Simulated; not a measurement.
# Electrostatic potential of Ag(110)-(1x3)-Au, hollow site

A slab of Ag(110)-(1x3)-Au, hollow site between vacuum on both sides (r²SCAN, 6 × 20 k-points in the plane). The curve is the electrostatic potential energy of an electron, averaged over planes parallel to the surface; zero is the Fermi level.

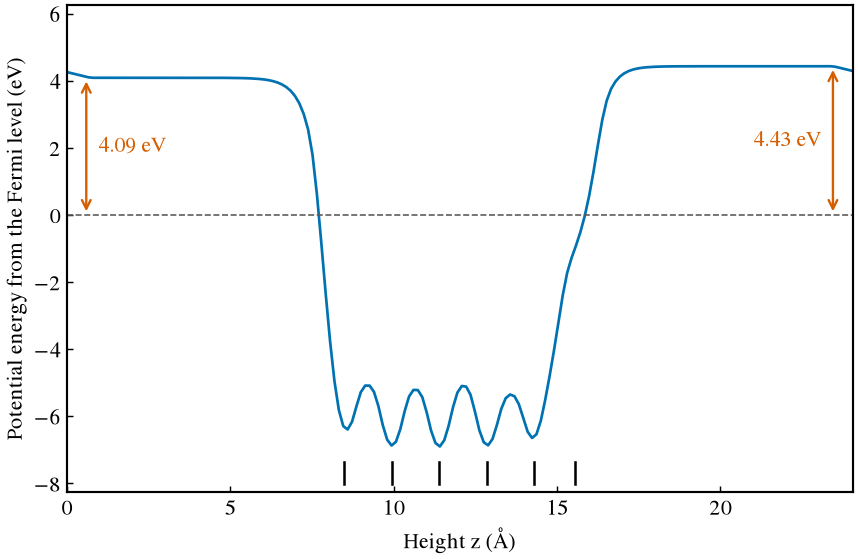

Away from the slab the potential is flat, and its height above the Fermi level is the work function: 4.43 eV on the upper face and 4.09 eV on the lower one. The difference of 0.34 eV is the step that the slab's dipole makes between its two sides. The kink at the cell's edge is the counter-step of the dipole correction. The ticks at the foot mark the six atomic layers, 7.1 Å from the first to the last. Near the atoms the curve depends on how their cores are smoothed; only its flat parts count here. With so few layers the work function can still change by about a tenth of an eV as the slab grows.

Unless a measurement is named, the values are calculated.

Measured cost: 6.4 min on 4 threads of AMD EPYC 9R14 (Zen 4), shared host (SCF and DOS, r2SCAN, Ag15Au, 16 atoms, k-mesh 6×20×1, cutoff 500 eV).
